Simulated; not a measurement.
# Bands of VGe₂P₄ monolayer along high-symmetry lines by spin

VGe₂P₄ monolayer, a = 3.515 Å in the plane. Computed with PBE (a plane-wave cutoff of 420 eV and 18 × 18 × 1 k-points). The cell of 7 atoms carries a moment of 0.80 μB. Zero is the Fermi level, the same for both spins.

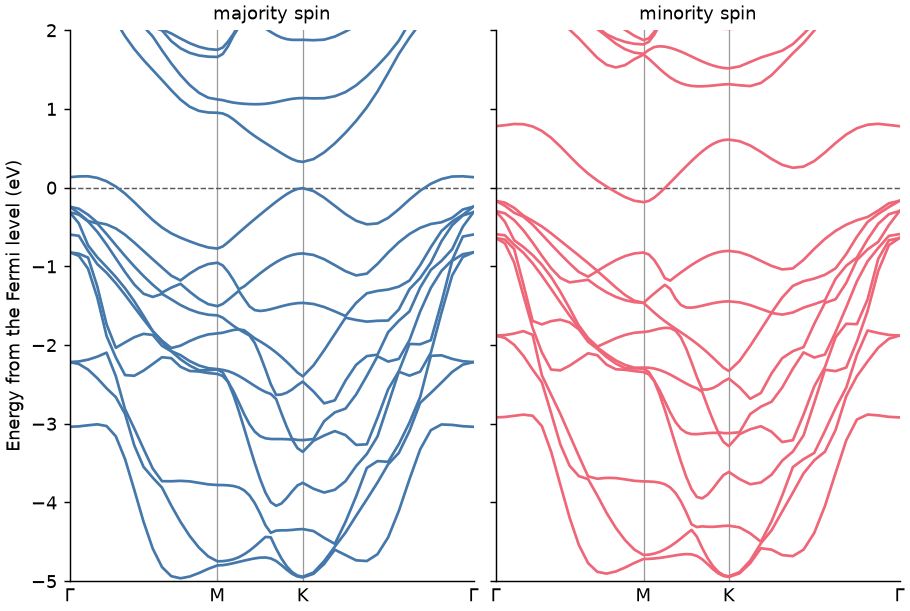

One majority band crosses the Fermi level. One minority band crosses the Fermi level. The bands are those of this one magnetic state; whether another order of the moments lies lower isn't tested here. Spin–orbit coupling isn't included.

The run (SCF, bands and DOS, PBE-D3(BJ), spin-polarised, VGe2P4, 7 atoms, k-mesh 18×18×1, cutoff 420 eV) took 29 s on 4 threads of Intel Xeon Platinum 8488C (Sapphire Rapids), shared host.
